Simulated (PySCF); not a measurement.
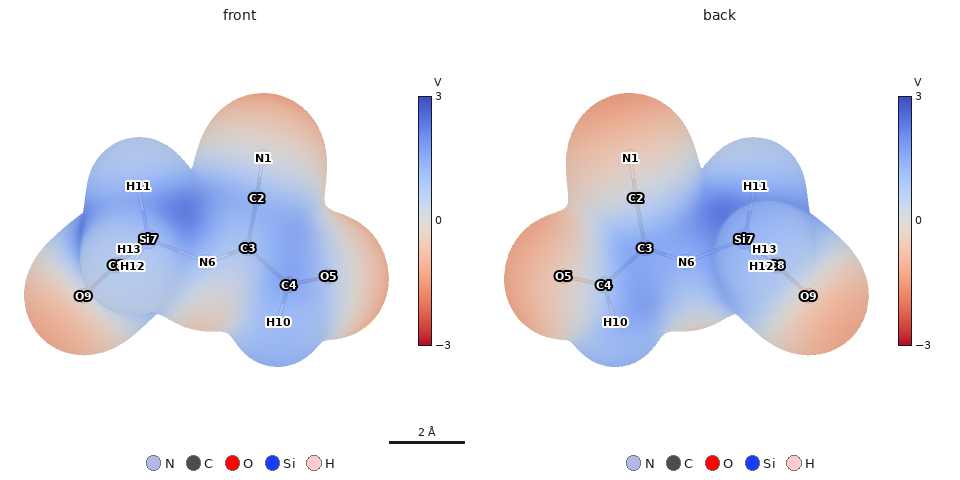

*C₄H₄N₂O₂Si (SMILES N#C/C(C=O)=N\[SiH2]C=O). The molecular electrostatic potential painted on the density surface at 0.002 e/bohr³, seen from the front and from behind; the colour scale runs from red (negative) to blue (positive).*

Geometry: GFN2-xTB.

Theory: PySCF, PBE0/pcSseg-1, SCF density, gas phase, non-relativistic.

Input

```
{"job": {"kind": "nmr", "xc": "PBE0", "basis": "pcSseg-1"}, "charge": 0, "multiplicity": 1}
N      1.226748     1.566344     2.316248
C      1.247955     0.889312     1.391523
C      1.222831     0.037626     0.249329
C      2.458815    -0.043368    -0.586196
O      3.473352     0.562532    -0.384285
N      0.215881    -0.663307    -0.089691
Si    -1.414382    -0.845212     0.358911
C     -2.212046     0.376578    -0.926896
O     -2.948891     0.022994    -1.797276
H      2.329824    -0.744206    -1.430135
H     -1.913234    -0.387977     1.656982
H     -1.709313    -2.222893     0.010615
H     -1.981927     1.452062    -0.786857
```

Launched as:

```sh
OMP_NUM_THREADS=1 python probes_run.py task.json out
```

Q: Which sites attract a positive test charge, and which a negative one?

A: A positive charge is drawn to the negative regions and a negative charge to the positive ones. The most negative region (about −1.3 V) lies over N1, the most positive (about +2.2 V) over Si7. N1 is a likely acceptor of a hydrogen bond.

Q: How polar is the molecule by this calculation?

A: Its dipole moment is 2.22 D.

The PBE0/pcSseg-1 NMR shielding run behind this (13 atoms in its input) took 34 s (wall time) on one thread of Intel Xeon Platinum 8488C, with a peak memory of 0.81 GiB. The host was shared, so the time is rough.
